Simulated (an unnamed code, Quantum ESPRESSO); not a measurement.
# Work function of Ir(100), 5 layers, one monolayer of Co on bridge sites, part 8 of 10

Wanted: work functions and the surface dipole of Ir(100), 5 layers, one monolayer of Co on bridge sites at several levels.

Quantum ESPRESSO 7.5; plane-wave DFT, PBE, GBRV ultrasoft pseudopotentials; geometry and cross-check by the unnamed code with PAW datasets.

So far. Step 14 (Ground state: PBE, SPMS norm-conserving): The upper face goes from 4.353 eV (PBE, GBRV) to 4.320 eV, a change of -0.034 eV from the pseudopotentials and their cutoffs. Step 15 (Self-consistent run, with startingpot = atomic): The message is a late symptom: the SCF loop had diverged, with an estimated accuracy of 3.42e+04 Ry in its last cycle.

**16. Ground state**

Level of this step: plane-wave DFT, PW91, GBRV ultrasoft pseudopotentials made under PBE (Quantum ESPRESSO).

Input file gbrv-pw91.pre.in:

```
&control
  prefix = 'gbrv-pw91.pre'
  outdir = './out'
  pseudo_dir = './pseudo'
  calculation = 'scf'
  tprnfor = .true.
/
&system
  ibrav = 0
  nat = 6
  ntyp = 2
  ecutwfc = 40
  ecutrho = 200
  input_dft = 'pw91'
  occupations = 'smearing'
  smearing = 'mv'
  degauss = 0.02
/
&electrons
  conv_thr = 1e-05
  mixing_beta = 0.4
  electron_maxstep = 120
  mixing_mode = 'local-TF'
/
ATOMIC_SPECIES
  Ir  192.2170  ir_pbe_v1.2.uspp.F.UPF
  Co  58.9332  co_pbe_v1.2.uspp.F.UPF
CELL_PARAMETERS angstrom
  2.71529003980000 0.00000000000000 0.00000000000000
  0.00000000000000 2.71529003980000 0.00000000000000
  0.00000000000000 0.00000000000000 26.68000000000000
ATOMIC_POSITIONS crystal
  Ir  0.000000000000 0.000000000000 -0.181805035141
  Ir  0.500000000000 0.500000000000 -0.109841017141
  Ir  0.000000000000 0.000000000000 -0.037876999141
  Ir  0.500000000000 0.500000000000 0.036416219551
  Ir  0.000000000000 0.000000000000 0.108221843622
  Co  0.500000000000 0.000000000000 0.181805035141
K_POINTS automatic
  10 10 1 0 0 0
```

Run with:

```console
> OMP_NUM_THREADS=1 mpirun -n 4 pw.x -nk 4 -in gbrv-pw91.pre.in > gbrv-pw91.pre.out
```

The log of the run:

```text
[banner, memory and clock lines left out]
Program PWSCF v.7.5 starts
[citation notice left out]

[...]
Message from routine setup:
[...]
bravais-lattice index     =            0
     lattice parameter (alat)  =       5.1312  a.u.
     unit-cell volume          =    1327.4399 (a.u.)^3
     number of atoms/cell      =            6
     number of atomic types    =            2
     number of electrons       =        92.00
     number of Kohn-Sham states=           55
     kinetic-energy cutoff     =      40.0000  Ry
     charge density cutoff     =     200.0000  Ry
     scf convergence threshold =      1.0E-05
     mixing beta               =       0.4000
     number of iterations used =            8  local-TF  mixing
     Exchange-correlation= PW91
                           (   1   4   2   2   0   0   0)

[...]
PseudoPot. # 1 for Ir read from file:
     ./pseudo/ir_pbe_v1.2.uspp.F.UPF
     Pseudo is Ultrasoft + core correction, Zval = 15.0
     Generated by new atomic code, or converted to UPF format
     Using radial grid of  983 points,  7 beta functions with:
                l(1) =   0
                l(2) =   0
                l(3) =   1
                l(4) =   1
                l(5) =   1
                l(6) =   2
                l(7) =   2
     Q(r) pseudized with  8 coefficients,  rinner =    1.400   1.400   1.400
                                                       1.400   1.400

     PseudoPot. # 2 for Co read from file:
     ./pseudo/co_pbe_v1.2.uspp.F.UPF
     Pseudo is Ultrasoft + core correction, Zval = 17.0
     Generated by new atomic code, or converted to UPF format
     Using radial grid of  863 points,  6 beta functions with:
                l(1) =   0
                l(2) =   0
                l(3) =   1
                l(4) =   1
                l(5) =   2
                l(6) =   2
     Q(r) pseudized with  8 coefficients,  rinner =    1.200   1.200   1.200
                                                       1.200   1.200

     atomic species   valence    mass     pseudopotential
     Ir               15.00   192.21700     Ir( 1.00)
     Co               17.00    58.93320     Co( 1.00)

      4 Sym. Ops. (no inversion) found

[...]
number of k points=    36  Marzari-Vanderbilt smearing, width (Ry)=  0.0200
[...]
Dense  grid:    63583 G-vectors     FFT dimensions: (  24,  24, 240)

     Smooth grid:    45511 G-vectors     FFT dimensions: (  24,  24, 216)

     Check: negative core charge=   -0.000006

     Initial potential from superposition of free atoms

     starting charge      88.4998, renormalised to      92.0000

     negative rho (up, down):  1.838E+00 0.000E+00
     Starting wfcs are   73 randomized atomic wfcs

     Self-consistent Calculation

     iteration #  1     ecut=    40.00 Ry     beta= 0.40
     Davidson diagonalization with overlap
     ethr =  1.00E-02,  avg # of iterations =  9.3

     negative rho (up, down):  1.819E+00 0.000E+00

     total energy              =   -1185.56288363 Ry
     estimated scf accuracy    <    2489.57610570 Ry

     iteration #  2     ecut=    40.00 Ry     beta= 0.40
[...]
negative rho (up, down):  1.929E+00 0.000E+00

[...]
total energy              =   -1207.35959481 Ry
     estimated scf accuracy    <     317.63373551 Ry

     iteration #  3     ecut=    40.00 Ry     beta= 0.40
[...]
negative rho (up, down):  1.891E+00 0.000E+00

[...]
total energy              =   -1209.09463626 Ry
     estimated scf accuracy    <      17.93186579 Ry

     iteration #  4     ecut=    40.00 Ry     beta= 0.40
[...]
negative rho (up, down):  1.831E+00 0.000E+00

[...]
total energy              =   -1208.91461859 Ry
     estimated scf accuracy    <       4.48511648 Ry

     iteration #  5     ecut=    40.00 Ry     beta= 0.40
[...]
negative rho (up, down):  1.801E+00 0.000E+00

[...]
total energy              =   -1209.15235672 Ry
     estimated scf accuracy    <      14.11046785 Ry

     iteration #  6     ecut=    40.00 Ry     beta= 0.40
[...]
negative rho (up, down):  1.758E+00 0.000E+00

[...]
total energy              =   -1208.89262982 Ry
     estimated scf accuracy    <       4.27647153 Ry

[...]
iteration # 24     ecut=    40.00 Ry     beta= 0.40
[...]
negative rho (up, down):  1.559E+00 0.000E+00

[...]
total energy              =   -1208.27041786 Ry
     estimated scf accuracy    <       0.00026162 Ry

     iteration # 25     ecut=    40.00 Ry     beta= 0.40
[...]
negative rho (up, down):  1.556E+00 0.000E+00

[...]
total energy              =   -1208.27030776 Ry
     estimated scf accuracy    <       0.00035513 Ry

     iteration # 26     ecut=    40.00 Ry     beta= 0.40
[...]
negative rho (up, down):  1.555E+00 0.000E+00

[...]
total energy              =   -1208.27029544 Ry
     estimated scf accuracy    <       0.00001626 Ry

     iteration # 27     ecut=    40.00 Ry     beta= 0.40
[...]
negative rho (up, down):  1.554E+00 0.000E+00

[...]
End of self-consistent calculation

          k = 0.0000 0.0000 0.0000 (  5709 PWs)   bands (ev):

   -87.4033 -50.8498 -50.6835 -50.5481 -42.8749 -42.7337 -42.4760 -42.4673
   -42.4667 -42.4011 -42.3950 -42.2936 -42.2759 -42.2702 -42.1986 -42.1634
   -41.6926 -41.6414 -41.6306  -3.3433  -2.1474  -0.6868  -0.4128   0.1098
     0.1924   0.6638   1.6020   1.9985   2.4576   3.0652   3.5309   3.6020
     4.1321   4.3532   4.4744   4.6759   5.2135   5.2629   5.5361   5.5736
     5.9388   6.1398   6.2371   6.4452   6.4963   6.5274   6.9885   7.2734
     7.3843   7.6509   7.7218   7.7222   8.0310   8.2168   8.3311

          k = 0.0000 0.1000 0.0000 (  5669 PWs)   bands (ev):

   -87.4028 -50.8492 -50.6830 -50.5545 -42.8609 -42.7374 -42.5333 -42.4907
   -42.4587 -42.3955 -42.3953 -42.3325 -42.2754 -42.2751 -42.1991 -42.1968
   -41.6903 -41.6785 -41.6280  -3.0621  -1.9047  -0.4816  -0.2179   0.3247
     0.3988   0.8757   1.7436   2.0751   2.5664   3.1865   3.5156   3.6080
     3.9390   4.1157   4.2122   4.7694   5.0753   5.0789   5.5585   5.7436
     5.9418   5.9587   5.9808   6.1180   6.5332   6.5617   6.9013   6.9724
     7.0233   7.4799   7.6948   7.7478   8.0015   8.3512   8.6906

[...]
the Fermi energy is     7.0420 ev

!    total energy              =   -1208.27029495 Ry
     estimated scf accuracy    <       0.00000115 Ry
     smearing contrib. (-TS)   =       0.00209299 Ry
     internal energy E=F+TS    =   -1208.27238794 Ry

     The total energy is F=E-TS. E is the sum of the following terms:
     one-electron contribution =  -10952.47344459 Ry
     hartree contribution      =    5503.12303780 Ry
     xc contribution           =    -285.55337623 Ry
     ewald contribution        =    4526.63139507 Ry

     convergence has been achieved in  27 iterations

     negative rho (up, down):  1.554E+00 0.000E+00

     Forces acting on atoms (cartesian axes, Ry/au):

     atom    1 type  1   force =     0.00000000    0.00000000    0.02160679
     atom    2 type  1   force =     0.00000000    0.00000000   -0.03361755
     atom    3 type  1   force =     0.00000000    0.00000000    0.00721952
     atom    4 type  1   force =     0.00000000    0.00000000    0.00097148
     atom    5 type  1   force =     0.00000000    0.00000000    0.00610901
     atom    6 type  2   force =     0.00000000    0.00000000   -0.00228925

     Total force =     0.041141     Total SCF correction =     0.005699
     SCF correction compared to forces is large: reduce conv_thr to get better values

[...]
```

Read from the output:

| Property | Result |
| --- | --- |
| free energy | -16439.3548 eV |
| Fermi energy | 7.042 eV |

**17. Ground state: PW91, GBRV ultrasoft**

The run with open boundaries is repeated, now from the density of the periodic run.

gbrv-pw91.in, as its differences from the input of step 16:

```diff
@@ -1,3 +1,3 @@
 &control
-  prefix = 'gbrv-pw91.pre'
+  prefix = 'gbrv-pw91'
   outdir = './out'
@@ -17,5 +17,7 @@
   degauss = 0.02
+  assume_isolated = 'esm'
+  esm_bc = 'bc1'
 /
 &electrons
-  conv_thr = 1e-05
+  conv_thr = 1e-07
   mixing_beta = 0.4
@@ -23,2 +25,3 @@
   mixing_mode = 'local-TF'
+  startingpot = 'file'
 /
```

Run with:

```console
> cp -r out/gbrv-pw91.pre.save out/gbrv-pw91.save
> OMP_NUM_THREADS=1 mpirun -n 4 pw.x -nk 4 -in gbrv-pw91.in > gbrv-pw91.out
```

The log of the run:

```text
[banner, memory and clock lines left out]
Program PWSCF v.7.5 starts
[citation notice left out]

[...]
Message from routine setup:
[...]
bravais-lattice index     =            0
     lattice parameter (alat)  =       5.1312  a.u.
     unit-cell volume          =    1327.4399 (a.u.)^3
     number of atoms/cell      =            6
     number of atomic types    =            2
     number of electrons       =        92.00
     number of Kohn-Sham states=           55
     kinetic-energy cutoff     =      40.0000  Ry
     charge density cutoff     =     200.0000  Ry
     scf convergence threshold =      1.0E-07
     mixing beta               =       0.4000
     number of iterations used =            8  local-TF  mixing
     Exchange-correlation= PW91
                           (   1   4   2   2   0   0   0)

     Effective Screening Medium Method
     Boundary Conditions: Vacuum-Slab-Vacuum
     total charge in unit cell        =   0.0000
     grid points for fit at edges     =        4

[...]
PseudoPot. # 1 for Ir read from file:
     ./pseudo/ir_pbe_v1.2.uspp.F.UPF
     Pseudo is Ultrasoft + core correction, Zval = 15.0
     Generated by new atomic code, or converted to UPF format
     Using radial grid of  983 points,  7 beta functions with:
                l(1) =   0
                l(2) =   0
                l(3) =   1
                l(4) =   1
                l(5) =   1
                l(6) =   2
                l(7) =   2
     Q(r) pseudized with  8 coefficients,  rinner =    1.400   1.400   1.400
                                                       1.400   1.400

     PseudoPot. # 2 for Co read from file:
     ./pseudo/co_pbe_v1.2.uspp.F.UPF
     Pseudo is Ultrasoft + core correction, Zval = 17.0
     Generated by new atomic code, or converted to UPF format
     Using radial grid of  863 points,  6 beta functions with:
                l(1) =   0
                l(2) =   0
                l(3) =   1
                l(4) =   1
                l(5) =   2
                l(6) =   2
     Q(r) pseudized with  8 coefficients,  rinner =    1.200   1.200   1.200
                                                       1.200   1.200

     atomic species   valence    mass     pseudopotential
     Ir               15.00   192.21700     Ir( 1.00)
     Co               17.00    58.93320     Co( 1.00)

      4 Sym. Ops. (no inversion) found

[...]
number of k points=    36  Marzari-Vanderbilt smearing, width (Ry)=  0.0200
[...]
Dense  grid:    63583 G-vectors     FFT dimensions: (  24,  24, 240)

     Smooth grid:    45511 G-vectors     FFT dimensions: (  24,  24, 216)

     Check: negative core charge=   -0.000006

     The initial density is read from file :
     ./out/gbrv-pw91.save/charge-density

     negative rho (up, down):  1.554E+00 0.000E+00
     Starting wfcs are   73 randomized atomic wfcs

     Self-consistent Calculation

     iteration #  1     ecut=    40.00 Ry     beta= 0.40
     Davidson diagonalization with overlap
     c_bands:  1 eigenvalues not converged
     c_bands:  3 eigenvalues not converged
     c_bands:  3 eigenvalues not converged
     c_bands:  2 eigenvalues not converged
     c_bands:  2 eigenvalues not converged
     c_bands:  2 eigenvalues not converged
     c_bands:  4 eigenvalues not converged
     c_bands:  4 eigenvalues not converged
     c_bands:  3 eigenvalues not converged
     ethr =  1.00E-05,  avg # of iterations = 21.0

     negative rho (up, down):  1.541E+00 0.000E+00

     total energy              =   -1208.11307120 Ry
     estimated scf accuracy    <       8.02137129 Ry

     iteration #  2     ecut=    40.00 Ry     beta= 0.40
[...]
negative rho (up, down):  1.558E+00 0.000E+00

[...]
total energy              =   -1207.91263626 Ry
     estimated scf accuracy    <      32.47753113 Ry

     iteration #  3     ecut=    40.00 Ry     beta= 0.40
[...]
negative rho (up, down):  1.555E+00 0.000E+00

[...]
total energy              =   -1208.26403248 Ry
     estimated scf accuracy    <       3.00288538 Ry

     iteration #  4     ecut=    40.00 Ry     beta= 0.40
[...]
negative rho (up, down):  1.554E+00 0.000E+00

[...]
total energy              =   -1208.26854281 Ry
     estimated scf accuracy    <       0.57687711 Ry

     iteration #  5     ecut=    40.00 Ry     beta= 0.40
[...]
negative rho (up, down):  1.554E+00 0.000E+00

[...]
total energy              =   -1208.26768785 Ry
     estimated scf accuracy    <       0.09930792 Ry

     iteration #  6     ecut=    40.00 Ry     beta= 0.40
[...]
negative rho (up, down):  1.555E+00 0.000E+00

[...]
total energy              =   -1208.26924135 Ry
     estimated scf accuracy    <       0.03842763 Ry

[...]
iteration # 25     ecut=    40.00 Ry     beta= 0.40
[...]
negative rho (up, down):  1.554E+00 0.000E+00

[...]
total energy              =   -1208.27014134 Ry
     estimated scf accuracy    <       0.00000026 Ry

     iteration # 26     ecut=    40.00 Ry     beta= 0.40
[...]
negative rho (up, down):  1.554E+00 0.000E+00

[...]
total energy              =   -1208.27014212 Ry
     estimated scf accuracy    <       0.00000049 Ry

     iteration # 27     ecut=    40.00 Ry     beta= 0.40
[...]
negative rho (up, down):  1.554E+00 0.000E+00

[...]
total energy              =   -1208.27013846 Ry
     estimated scf accuracy    <       0.00000054 Ry

     iteration # 28     ecut=    40.00 Ry     beta= 0.40
[...]
negative rho (up, down):  1.554E+00 0.000E+00

[...]
End of self-consistent calculation

          k = 0.0000 0.0000 0.0000 (  5709 PWs)   bands (ev):

   -99.4337 -62.8801 -62.7131 -62.5786 -54.9047 -54.7635 -54.5058 -54.4973
   -54.4967 -54.4310 -54.4250 -54.3235 -54.3058 -54.3001 -54.2283 -54.1931
   -53.7216 -53.6707 -53.6597 -15.3737 -14.1775 -12.7171 -12.4428 -11.9205
   -11.8379 -11.3663 -10.4281 -10.0319  -9.5724  -8.9650  -8.4991  -8.4281
    -7.8978  -7.6767  -7.5554  -7.3537  -6.8157  -6.7669  -6.4914  -6.4563
    -6.0916  -5.8904  -5.7961  -5.5847  -5.5337  -5.5027  -5.0413  -4.7565
    -4.6457  -4.3788  -4.3139  -4.3080  -3.9991  -3.8131  -3.6987

          k = 0.0000 0.1000 0.0000 (  5669 PWs)   bands (ev):

   -99.4332 -62.8795 -62.7127 -62.5850 -54.8908 -54.7672 -54.5632 -54.5206
   -54.4887 -54.4254 -54.4252 -54.3624 -54.3053 -54.3050 -54.2287 -54.2265
   -53.7194 -53.7078 -53.6571 -15.0926 -13.9348 -12.5118 -12.2480 -11.7056
   -11.6315 -11.1544 -10.2864  -9.9551  -9.4637  -8.8438  -8.5145  -8.4220
    -8.0909  -7.9143  -7.8175  -7.2608  -6.9546  -6.9505  -6.4699  -6.2856
    -6.0879  -6.0714  -6.0516  -5.9119  -5.4967  -5.4694  -5.1244  -5.0575
    -5.0065  -4.5498  -4.3440  -4.2822  -4.0283  -3.6787  -3.3430

[...]
the Fermi energy is    -4.9878 ev

!    total energy              =   -1208.27013217 Ry
     estimated scf accuracy    <       0.00000007 Ry
     smearing contrib. (-TS)   =       0.00208163 Ry
     internal energy E=F+TS    =   -1208.27221380 Ry

     The total energy is F=E-TS. E is the sum of the following terms:
     one-electron contribution =   29515.75681653 Ry
     hartree contribution      =  -14771.64922480 Ry
     xc contribution           =    -285.55264152 Ry
     ewald contribution        =  -15666.82716401 Ry

     convergence has been achieved in  28 iterations

     negative rho (up, down):  1.554E+00 0.000E+00

     Forces acting on atoms (cartesian axes, Ry/au):

     atom    1 type  1   force =     0.00000000    0.00000000    0.02216165
     atom    2 type  1   force =     0.00000000    0.00000000   -0.03293487
     atom    3 type  1   force =     0.00000000    0.00000000    0.00776540
     atom    4 type  1   force =     0.00000000    0.00000000    0.00137266
     atom    5 type  1   force =     0.00000000    0.00000000    0.00687829
     atom    6 type  2   force =     0.00000000    0.00000000   -0.00443014

     Total force =     0.041291     Total SCF correction =     0.000848

[...]
```

Numbers from this step:

* free energy: -16439.3526 eV
* Fermi energy: -4.988 eV
* vacuum line at the lower end of the cell, over the Fermi level: 5.598 eV
* vacuum line at the upper end of the cell, over the Fermi level: 4.377 eV

The potential energy, planar mean oscillates, so the rows of the table below give means over windows of 1.95 Å about each position, cut where the curve ends. Its maxima inside the range that stand out by 2 % of the span (Å: eV): -3.9: -3.83, -2.0: -4.26, 0.0: -3.45, 1.9: -4.38, 4.0: -1.09. Its minima: -4.9: -22.3, -2.9: -22.9, -1.0: -22.9, 1.0: -22.9, 2.9: -22.7, 4.9: -18.2.

Electrostatic potential energy of an electron; zero at the Fermi level. The potential energy, planar mean by z; means over each step:

```
 z (Å)  potential energy, planar mean (eV)
-12.37                                5.60
-10.42                                5.60
 -8.47                                5.59
 -6.52                                3.50
 -4.57                               -13.3
 -2.62                               -14.0
 -0.67                               -13.7
  1.28                               -14.1
  3.23                               -12.6
  5.18                               -7.22
  7.13                                4.10
  9.08                                4.38
 11.03                                4.38
 12.98                                4.38
```

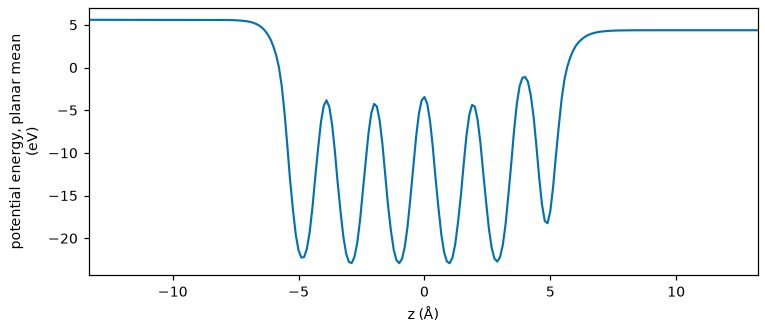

Potential energy, planar mean, plotted against z.

The upper face goes from 4.353 eV (PBE, GBRV) to 4.377 eV, a change of +0.024 eV.

(Part 8 of 10 ends here.)

[Logs are printed without paths, hosts, clocks, repeated set-up lines and the standing remarks that a program may print on its own settings, such as how far it seeks lower states.]

[Hosts, paths, dates, database ids (printed as entryN), source tags and the programs' standing remarks are cut or masked in the printed files.]

[Maps of the electrostatic potential energy from the unnamed code leave out the sawtooth potential of an applied field or a dipole correction, so their vacuum need not be flat; planar profiles and work functions include it.]
